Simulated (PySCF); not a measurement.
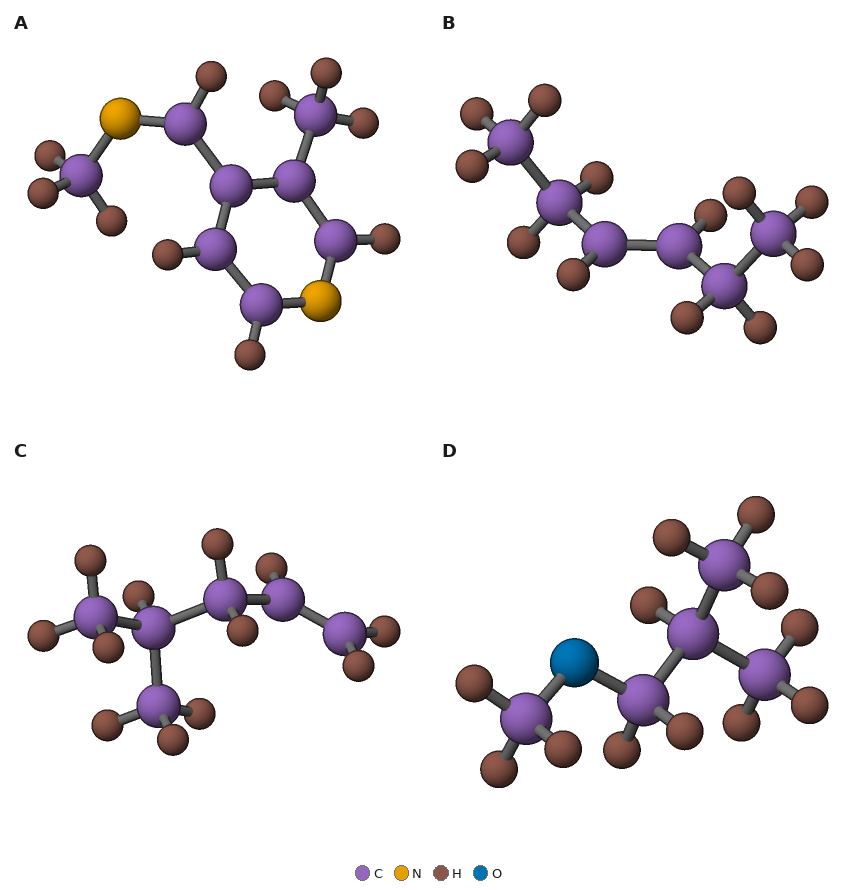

Simulated data, not a measurement (program: PySCF).

> Match each picture to its SMILES.
(1) CC/C=C/CC
(2) C=CCC(C)C
(3) COCC(C)C
(4) C/N=C\c1ccncc1C

A is (4), B is (1), C is (2), D is (3).

Timing: 4 timed runs behind this (inputs of 18 to 20 atoms) needed 79 s to 4.1 min of wall time each, on one thread (processor not recorded).
